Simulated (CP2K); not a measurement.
## Inner-shell spectrum of cyanopyrazine

Where do the core excitations of cyanopyrazine lie (C K edge), and which settings decide that?

Method: linear-response TDDFT with core-valence separation, all-electron GAPW, in CP2K 2026.2.

### Step 1. The starting structure

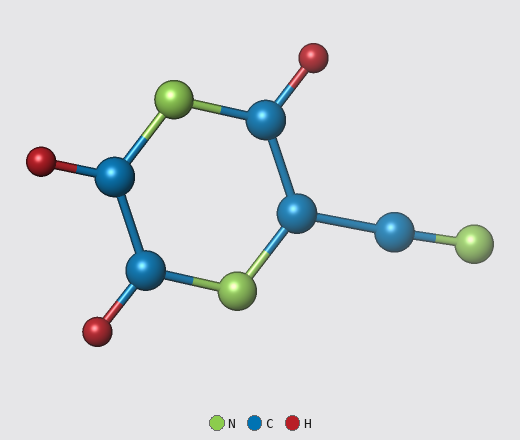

The starting structure, seen tilted (nitrogen green, carbon blue, hydrogen red).

Bond lengths: N1–C2 1.162 Å, C2–C3 1.432 Å, C3–C4 1.387 Å, C4–N5 1.357 Å, N5–C6 1.353 Å, C6–C7 1.386 Å, C3–N8 1.359 Å, C7–N8 1.354 Å, C4–H9 1.085 Å, C6–H10 1.085 Å, C7–H11 1.085 Å. Angles: N1–C2–C3 177.8°, C2–C3–C4 120.8°, C2–C3–N8 117.1°, C4–C3–N8 122.1°, C3–C4–N5 122.4°, C3–C4–H9 122.1°, N5–C4–H9 115.5°, C4–N5–C6 115.3°, N5–C6–C7 122.3°, N5–C6–H10 116.1°, C7–C6–H10 121.6°, C6–C7–N8 122.5°, C6–C7–H11 121.5°, N8–C7–H11 116.1°.

### Step 2. Geometry

The start structure is a rough guess, built from the bonding pattern.

Input file run.inp:

```
&GLOBAL
  PROJECT mol
  RUN_TYPE GEO_OPT
  PRINT_LEVEL LOW
  PREFERRED_DIAG_LIBRARY SCALAPACK
&END GLOBAL
&MOTION
  &GEO_OPT
    OPTIMIZER BFGS
    MAX_ITER 60
    MAX_FORCE 6.0E-4
    MAX_DR 6.0E-3
    RMS_DR 3.0E-3
  &END GEO_OPT
&END MOTION
&FORCE_EVAL
  &DFT
    BASIS_SET_FILE_NAME BASIS_MOLOPT_UZH
    POTENTIAL_FILE_NAME POTENTIAL_UZH
    CHARGE 0
    &MGRID
      CUTOFF 320
      REL_CUTOFF 40
    &END MGRID
    &SCF
      EPS_SCF 1.0E-6
      MAX_SCF 60
    &END SCF
    &XC
      &XC_FUNCTIONAL PBE
      &END XC_FUNCTIONAL
    &END XC
  &END DFT
  &SUBSYS
    &CELL
      ABC 14 14 14
      PERIODIC XYZ
    &END CELL
    &TOPOLOGY
      &CENTER_COORDINATES
      &END CENTER_COORDINATES
    &END TOPOLOGY
    &COORD
      N     3.508000   -0.515800   -0.057100
      C     2.353800   -0.381900   -0.040600
      C     0.939100   -0.162400   -0.016900
      C     0.420800    1.121000    0.067600
      N    -0.913400    1.367000    0.092500
      C    -1.705700    0.271700    0.029200
      C    -1.189900   -1.011500   -0.055300
      N     0.140900   -1.260200   -0.080400
      H     1.058700    1.997600    0.118300
      H    -2.774600    0.454400    0.048300
      H    -1.837800   -1.879900   -0.105400
    &END COORD
    &KIND N
      BASIS_SET TZV2P-MOLOPT-PBE-GTH-q5
      POTENTIAL GTH-PBE-q5
    &END KIND
    &KIND C
      BASIS_SET TZV2P-MOLOPT-PBE-GTH-q4
      POTENTIAL GTH-PBE-q4
    &END KIND
    &KIND H
      BASIS_SET TZV2P-MOLOPT-PBE-GTH-q1
      POTENTIAL GTH-PBE-q1
    &END KIND
  &END SUBSYS
&END FORCE_EVAL
```

On the command line:

```
$ OMP_NUM_THREADS=2 cp2k.psmp -i run.inp -o run.out
```

Numbers of over 12 decimals in the logs are rounded to 6 here.

Output:

```text
 [... set-up and first SCF ...]
    19 DIIS/Diag.  0.16E-05    1.8     0.00000092       -59.9963231428 -9.81E-13
  *** SCF run converged in    19 steps ***
  Electronic density on regular grids:        -38.0000000000        0.0000000000
  Core density on regular grids:               37.9999999975       -0.0000000025
  Total charge density on r-space grids:       -0.0000000024
  Total charge density g-space grids:          -0.0000000024
  Overlap energy of the core charge distribution:               8.03543e-06
[...]
Total charge density on r-space grids:       -0.0000000024
  Total charge density g-space grids:          -0.0000000024
  Overlap energy of the core charge distribution:               7.16186e-06
  Self energy of the core charge distribution:               -145.420028
  Core Hamiltonian energy:                                     43.849449
  Hartree energy:                                              58.755909
  Exchange-correlation energy:                                -17.182934
  Total energy:                                               -59.997597
 ENERGY| Total FORCE_EVAL ( QS ) energy [hartree]            -59.997597
```

It took 3.1 min on 2 threads of Arm Neoverse V1, shared host; peak memory 1.5 GiB; 5.3 min of CPU time.

The optimisation converged. Bond lengths (Å): N1–C2 1.166, C2–C3 1.440, C3–C4 1.408, C3–N8 1.350, C4–N5 1.340, N5–C6 1.343, C6–C7 1.401, C7–N8 1.338, C–H 1.092.

### Step 3. C K edge, PBEh(45%), aug-cc-pVDZ

One atom of each bonding pattern is excited: C2 (bonded to C and N), C3 (bonded to 2 C and N), C4 (bonded to C, N and H), C6 (bonded to C, N and H) and C7 (bonded to C, N and H).

Input file run.inp:

```
&GLOBAL
  PROJECT mol
  RUN_TYPE ENERGY
  PRINT_LEVEL LOW
  PREFERRED_DIAG_LIBRARY SCALAPACK
&END GLOBAL
&FORCE_EVAL
  &DFT
    BASIS_SET_FILE_NAME EMSL_BASIS_SETS
    POTENTIAL_FILE_NAME POTENTIAL
    AUTO_BASIS RI_XAS MEDIUM
    CHARGE 0
    &MGRID
      CUTOFF 300
      REL_CUTOFF 50
      NGRIDS 5
    &END MGRID
    &QS
      METHOD GAPW
    &END QS
    &POISSON
      PERIODIC NONE
      PSOLVER WAVELET
    &END POISSON
    &SCF
      SCF_GUESS ATOMIC
      EPS_SCF 1.0E-07
      MAX_SCF 60
    &END SCF
    &XC
      &XC_FUNCTIONAL
        &HYB_GGA_XC_PBEH
          _BETA 0.45
        &END HYB_GGA_XC_PBEH
      &END XC_FUNCTIONAL
      &HF
        FRACTION 0.45
        &MEMORY
          MAX_MEMORY 4800
        &END MEMORY
      &END HF
    &END XC
    &XAS_TDP
      &DONOR_STATES
        DEFINE_EXCITED BY_INDEX
        ATOM_LIST 2 3 4 6 7
        STATE_TYPES 1s 1s 1s 1s 1s
        N_SEARCH 8
        LOCALIZE
      &END DONOR_STATES
      TAMM_DANCOFF T
      N_EXCITED 30
      GRID C 150 200
      &KERNEL
        RI_REGION 3
        &XC_FUNCTIONAL
          &HYB_GGA_XC_PBEH
            _BETA 0.45
          &END HYB_GGA_XC_PBEH
        &END XC_FUNCTIONAL
        &EXACT_EXCHANGE
          FRACTION 0.45
        &END EXACT_EXCHANGE
      &END KERNEL
    &END XAS_TDP
    &LOCALIZE
    &END LOCALIZE
  &END DFT
  &SUBSYS
    &CELL
      ABC 15 15 15
      PERIODIC NONE
    &END CELL
    &TOPOLOGY
      &CENTER_COORDINATES
      &END CENTER_COORDINATES
    &END TOPOLOGY
    &COORD
      N     3.512104   -0.517033   -0.070904
      C     2.353771   -0.383720   -0.043623
      C     0.929570   -0.172251   -0.015526
      C     0.409762    1.133071    0.071512
      N    -0.909991    1.365786    0.094555
      C    -1.701423    0.282920    0.031734
      C    -1.181663   -1.015389   -0.054649
      N     0.133143   -1.260411   -0.078668
      H     1.074336    1.997964    0.120526
      H    -2.779592    0.454267    0.049829
      H    -1.840018   -1.885202   -0.104786
    &END COORD
    &KIND N
      BASIS_SET aug-cc-pVDZ
      POTENTIAL ALL
    &END KIND
    &KIND C
      BASIS_SET aug-cc-pVDZ
      POTENTIAL ALL
    &END KIND
    &KIND H
      BASIS_SET aug-cc-pVDZ
      POTENTIAL ALL
    &END KIND
  &END SUBSYS
&END FORCE_EVAL
```

Output:

```text
[banner, memory and clock lines left out]
 [... set-up lines ...]
 [... banner ...]
 TOTAL NUMBERS AND MAXIMUM NUMBERS
  Total number of            - Atomic kinds:                                   3
                             - Atoms:                                         11
                             - Shell sets:                                    79
                             - Shells:                                        87
                             - Primitive Cartesian functions:                157
                             - Cartesian basis functions:                    227
                             - Spherical basis functions:                    211
  Maximum angular momentum of the orbital basis functions:                     2
 SCF PARAMETERS         Density guess:                                    ATOMIC
                        max_scf:                                              60
                        max_scf_history:                                       0
                        max_diis:                                              4
                        eps_scf:                                        1.00E-07
                        eps_scf_history:                                0.00E+00
                        eps_diis:                                       1.00E-01
                        eps_eigval:                                     1.00E-05
                        level_shift [a.u.]:                             0.000000
                        Mixing method:                           DIRECT_P_MIXING
                        No outer SCF
 Extrapolation method: initial_guess
 Number of electrons:                                                         54
 Number of occupied orbitals:                                                 27
 Number of molecular orbitals:                                                27
 Number of orbital functions:                                                211
 Number of independent orbital functions:                                    211
 SCF WAVEFUNCTION OPTIMIZATION
  Step     Update method      Time    Convergence         Total energy    Change
     1 P_Mix/Diag. 0.40E+00   23.6     2.50274552      -358.5247900846 -3.59E+02
     2 P_Mix/Diag. 0.40E+00    5.4     1.70356340      -357.3209625167  1.20E+00
     3 P_Mix/Diag. 0.40E+00    5.5     0.75418816      -356.7698940561  5.51E-01
     4 P_Mix/Diag. 0.40E+00    5.4     0.44435897      -356.5029520086  2.67E-01
     5 P_Mix/Diag. 0.40E+00    5.3     0.23359992      -356.3664281533  1.37E-01
     6 P_Mix/Diag. 0.40E+00    5.4     0.12992606      -356.2933072262  7.31E-02
     7 P_Mix/Diag. 0.40E+00    5.3     0.07037100      -356.2527182221  4.06E-02
     8 DIIS/Diag.  0.30E-02    5.1     0.06820297      -356.2295977321  2.31E-02
     9 DIIS/Diag.  0.36E-03    5.5     0.00110134      -356.1968091230  3.28E-02
    10 DIIS/Diag.  0.24E-03    5.4     0.00106681      -356.1968095293 -4.06E-07
    11 DIIS/Diag.  0.29E-03    5.5     0.00034717      -356.1968096014 -7.20E-08
    12 DIIS/Diag.  0.14E-03    5.5     0.00023011      -356.1968096683 -6.69E-08
    13 DIIS/Diag.  0.28E-04    5.2     0.00002205      -356.1968096748 -6.50E-09
    14 DIIS/Diag.  0.48E-05    5.4     0.00000258      -356.1968096750 -2.54E-10
    15 DIIS/Diag.  0.30E-05    5.4     0.00000177      -356.1968096750 -7.56E-12
    16 DIIS/Diag.  0.64E-06    5.3     0.00000063      -356.1968096750 -8.53E-12
    17 DIIS/Diag.  0.55E-06    5.4     0.00000133      -356.1968096750  0.00E+00
    18 DIIS/Diag.  0.80E-06    5.5     0.00000075      -356.1968096750 -5.12E-13
    19 DIIS/Diag.  0.21E-06    5.4     0.00000025      -356.1968096750  3.41E-13
    20 DIIS/Diag.  0.98E-07    5.3     0.00000008      -356.1968096750 -4.55E-13
  *** SCF run converged in    20 steps ***
  Electronic density on regular grids:        -39.1095310755       14.8904689245
  Core density on regular grids:               54.0000000000       -0.0000000000
  Hard and soft densities (Lebedev):         -264.6058442351     -249.7153748956
  Total Rho_soft + Rho1_hard - Rho1_soft      -54.0000004151
  Total charge density (r-space):              -0.0000004151
  Total Rho_soft + Rho0_soft (g-space):        -0.0000004813
  Overlap energy of the core charge distribution:               2.83284e-05
  Self energy of the core charge distribution:               -293.193885
  Core Hamiltonian energy:                                    -57.935568
  Hartree energy:                                             111.040823
  Exchange-correlation energy:                                -10.569337
  Hartree-Fock Exchange energy:                               -20.995611
  GAPW| Exc from hard and soft atomic rho1:                   -16.858166
  GAPW| local Eh = 1 center integrals:                        -67.685094
  Total energy:                                              -356.196810
  !===========================================================================!
  !                              XAS TDP                                      !
  !    Starting TDDFPT driven X-rays absorption spectroscopy calculations     !
  !===========================================================================!
  # Create and initialize the XAS_TDP environment
 LOCALIZE| The spread relative to a set of orbitals is computed
[...]
[... set-up lines ...]
  XAS_TDP| Exact Exchange Kernel: Yes
  EXACT_EXCHANGE| Scale: 0.450
  EXACT_EXCHANGE| Potential : Coulomb
  EXACT_EXCHANGE| EPS_SCREENING: 1.0E-08
  XAS_TDP| Overlap matrix occupation:  1.00
  # Localizing core orbitals for better identification
    Spread Functional     sum_in -w_i ln(|z_in|^2)    sum_in w_i(1-|z_in|^2)
                          sum_in w_i(1-|z_in|^2)/n
    Initial Spread (Berry) :                 1.0168283912        1.0149332717
                                             0.1268666590
    Localization by iterative Jacobi rotation
    Localization  for spin   1 converged in      2 iterations
    Spread Functional     sum_in -w_i ln(|z_in|^2)    sum_in w_i(1-|z_in|^2)
                          sum_in w_i(1-|z_in|^2)/n
    Total Spread (Berry) :                   0.7049339503        0.7044138436
                                             0.0880517304
  # Diagonalize localized MOs wrt the KS matrix in the subspace of each excited
    atom for better donor state identification.
  # Assign the relevant subset of the    8  lowest energy MOs to excited atoms
                    Associated    Associated        Distance to   MO spread (Ang^2)
  Spin  MO index    atom index     atom kind    MO center (Ang)   -w_i ln(|z_ij|^2)
     1         4             3             C          5.940E-05           2.757E-02
     1         5             4             C          6.472E-05           2.757E-02
     1         6             6             C          6.725E-05           2.757E-02
     1         7             7             C          7.434E-05           2.757E-02
     1         8             2             C          1.869E-05           2.759E-02
  # Integrating the xc kernel on the atomic grids ...
      Excited atom, natoms in RI_REGION:
                 2                    6
                 3                    9
                 4                    8
                 6                    8
                 7                    8
  # Computing the RI 3-center Coulomb integrals ...
  # Computing the RI 3-center Exchange integrals for batch    1(/   3) of 2 atoms of kind: C
  # Start of calculations for donor state of type 1s for atom   4 of kind C
    The following localized MO(s) have been associated with the donor state(s)
    based on the overlap with the components of a minimal STO basis:
                                             Spin   MO index     overlap(sum)
                                                1          5          0.98899
    The next best overlap for spin 1 is 0.00000 for MO with index    1
    Mulliken population analysis retricted to the associated MO(s) yields:
                                                  Spin  MO index     charge
                                                     1         5      0.989
    Calculations done:
    First singlet XAS excitation energy (eV):                281.592171
  # Start of calculations for donor state of type 1s for atom   6 of kind C
    The following localized MO(s) have been associated with the donor state(s)
    based on the overlap with the components of a minimal STO basis:
                                             Spin   MO index     overlap(sum)
                                                1          6          0.99134
    The next best overlap for spin 1 is 0.00000 for MO with index    1
    Mulliken population analysis retricted to the associated MO(s) yields:
                                                  Spin  MO index     charge
                                                     1         6      0.991
    Calculations done:
    First singlet XAS excitation energy (eV):                281.336603
  # Computing the RI 3-center Exchange integrals for batch    2(/   3) of 1 atoms of kind: C
  # Start of calculations for donor state of type 1s for atom   7 of kind C
    The following localized MO(s) have been associated with the donor state(s)
    based on the overlap with the components of a minimal STO basis:
                                             Spin   MO index     overlap(sum)
                                                1          7          0.99136
    The next best overlap for spin 1 is 0.00000 for MO with index    1
    Mulliken population analysis retricted to the associated MO(s) yields:
                                                  Spin  MO index     charge
                                                     1         7      0.991
    Calculations done:
    First singlet XAS excitation energy (eV):                281.589783
  # Computing the RI 3-center Exchange integrals for batch    3(/   3) of 2 atoms of kind: C
  # Start of calculations for donor state of type 1s for atom   2 of kind C
    The following localized MO(s) have been associated with the donor state(s)
    based on the overlap with the components of a minimal STO basis:
                                             Spin   MO index     overlap(sum)
                                                1          8          0.99611
    The next best overlap for spin 1 is 0.00000 for MO with index    1
    Mulliken population analysis retricted to the associated MO(s) yields:
                                                  Spin  MO index     charge
                                                     1         8      0.996
    Calculations done:
    First singlet XAS excitation energy (eV):                281.772567
  # Start of calculations for donor state of type 1s for atom   3 of kind C
    The following localized MO(s) have been associated with the donor state(s)
    based on the overlap with the components of a minimal STO basis:
                                             Spin   MO index     overlap(sum)
                                                1          4          0.98915
    The next best overlap for spin 1 is 0.00000 for MO with index    1
    Mulliken population analysis retricted to the associated MO(s) yields:
                                                  Spin  MO index     charge
                                                     1         4      0.989
    Calculations done:
    First singlet XAS excitation energy (eV):                282.172199
  !===========================================================================!
  !     End of TDDFPT driven X-rays absorption spectroscopy calculations      !
  !===========================================================================!
 ENERGY| Total FORCE_EVAL ( QS ) energy [hartree]           -356.196810
```

The job ended after 2.6 min (2 threads; peak memory 2.8 GiB).

211 basis functions. The leading line of an atom is its first one with 35 % of the strongest within 2.5 eV of its lowest line over the strength cut. The first lines with a strength over 0.0015, states within 0.01 eV together:

```
                     atom  energy (eV)  states  strength, one atom
   C2 (bonded to C and N)       281.77       1              0.0293
                                282.38       1              0.0554
                                283.97       1              0.0039
                                285.29       1              0.0291
                                287.40       1              0.0021
                                288.03       1              0.0026
                                288.23       1              0.0045
 C3 (bonded to 2 C and N)       282.17       1              0.0446
                                284.15       1              0.0018
                                286.32       1              0.0044
                                287.07       1              0.0066
                                287.60       1              0.0115
                                287.85       1              0.0057
                                288.26       1              0.0063
C4 (bonded to C, N and H)       281.59       1              0.0571
                                286.10       1              0.0145
                                287.10       1              0.0054
                                287.59       1              0.0050
                                287.61       1              0.0037
                                288.17       1              0.0026
                                288.74       1              0.0036
C6 (bonded to C, N and H)       281.34       1              0.0524
                                283.43       1              0.0027
                                285.80       1              0.0138
                                286.91       1              0.0033
                                287.19       1              0.0111
                                287.22       1              0.0018
                                287.58       1              0.0018
C7 (bonded to C, N and H)       281.59       1              0.0516
                                283.00       1              0.0038
                                285.75       1              0.0138
                                286.79       1              0.0033
                                287.16       1              0.0105
                                287.18       1              0.0028
                                287.45       1              0.0028
```

On this uncorrected scale the thresholds (GW2X ionisation energy less its shift, from the run below) lie at C2 287.7, C3 289.0, C4 288.4, C6 288.2 and C7 288.2 eV; lines above them are discretised continuum.

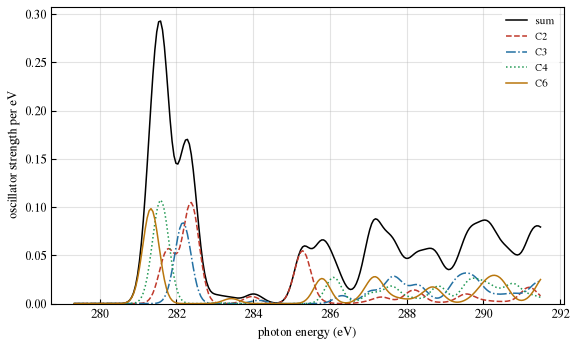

The C K spectrum of all atoms, Gaussian full width 0.5 eV.

[end of part 1 of 3]

[Banner, clock and machine lines of the logs are left out without a mark of their own.]

[Logs are printed without paths, hosts, clocks, repeated set-up lines and the standing remarks that a program may print on its own settings, such as how far it seeks lower states.]

[Hosts, paths, dates, database ids (printed as entryN), source tags and the programs' standing remarks are cut or masked in the printed files.]
